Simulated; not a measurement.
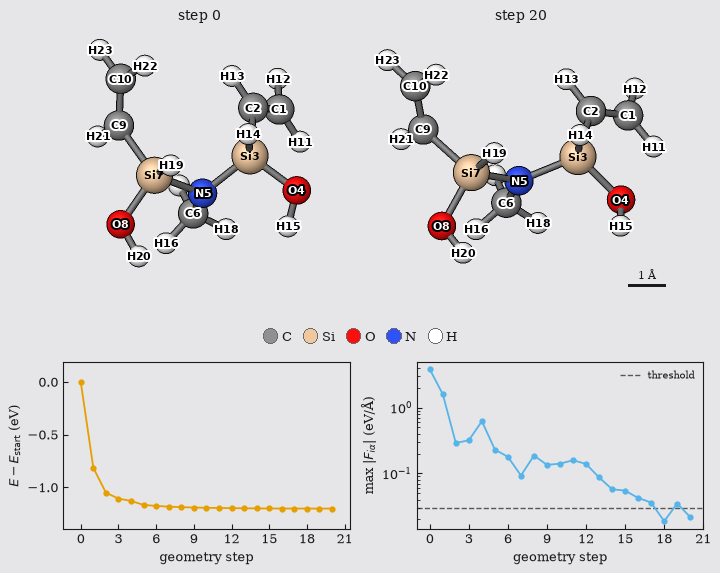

First and last geometry of a relaxation of C$_{5}$H$_{13}$NO$_{2}$Si$_{2}$ (coarse preliminary run), with the history of the run. A ball-and-stick model, seen at a tilt.

The start comes from a force field.

Theory: RKS PBE-D4/def2-SVP.

Input
```yaml
crystal:
  periodic: [false, false, false]
  atoms:
    - {symbol: C, position_ang: [-0.259100, 0.582000, -3.057900]}
    - {symbol: C, position_ang: [0.485500, 0.345400, -2.029700]}
    - {symbol: Si, position_ang: [0.362800, -1.120400, -0.954900]}
    - {symbol: O, position_ang: [-0.316000, -2.365300, -1.687500]}
    - {symbol: N, position_ang: [-0.618000, -0.811600, 0.378700]}
    - {symbol: C, position_ang: [-1.939000, -0.167800, 0.229600]}
    - {symbol: Si, position_ang: [0.411200, -0.423900, 1.727200]}
    - {symbol: O, position_ang: [-0.545400, -0.729800, 3.019600]}
    - {symbol: C, position_ang: [0.899300, 1.344900, 1.738700]}
    - {symbol: C, position_ang: [2.103800, 1.815000, 1.397100]}
    - {symbol: H, position_ang: [-1.124200, -0.034700, -3.353500]}
    - {symbol: H, position_ang: [-0.142500, 1.540000, -3.635100]}
    - {symbol: H, position_ang: [1.237400, 1.062000, -1.783000]}
    - {symbol: H, position_ang: [1.722800, -1.581200, -0.561700]}
    - {symbol: H, position_ang: [-1.203100, -2.655400, -1.223600]}
    - {symbol: H, position_ang: [-2.535800, -0.244900, 1.160500]}
    - {symbol: H, position_ang: [-1.855300, 0.911900, -0.015600]}
    - {symbol: H, position_ang: [-2.526700, -0.656900, -0.547700]}
    - {symbol: H, position_ang: [1.545200, -1.348300, 1.830500]}
    - {symbol: H, position_ang: [-1.144000, -1.540000, 2.948400]}
    - {symbol: H, position_ang: [0.080300, 2.018300, 1.974300]}
    - {symbol: H, position_ang: [2.954900, 1.140600, 1.069400]}
    - {symbol: H, position_ang: [2.310700, 2.913000, 1.361700]}
basis:
  gaussian: {orbitals: def2-SVP}
hamiltonian: {xc: pbe, dispersion: d4}
relax: {f_tol: 0.03, max_steps: 200}
```

### What do the curves and the structures tell?

It converged. The atom that moves furthest after the best rigid fit is H23 (1.11 Å). Largest moves by element: H 1.11 Å, C 0.84 Å, O 0.56 Å, N 0.39 Å, Si 0.32 Å. Some distances before and after: Si3–Si7 2.771 → 3.122 Å, Si3–O4 1.596 → 1.688 Å, Si3–N5 1.684 → 1.757 Å, O4–H15 1.042 → 0.973 Å. Among the angles between lasting bonds that change: Si3–N5–Si7 108.1° → 125.3°, C2–Si3–O4 112.7° → 103.5°, O8–Si7–H19 106.2° → 113.6°. Among other motions, groups turn about Si3–O4 by about 65°, C2–Si3 by about 25°. After 20 geometry steps the energy has fallen by 1.201 eV. The largest force component goes from 3.8 to 0.022 eV/Å. The run took about 60 s of wall time on a shared GPU.

Hardware used: one NVIDIA H100 GPU, with 6 threads (processor not recorded). The GPU was shared with other jobs. The program was a development build.
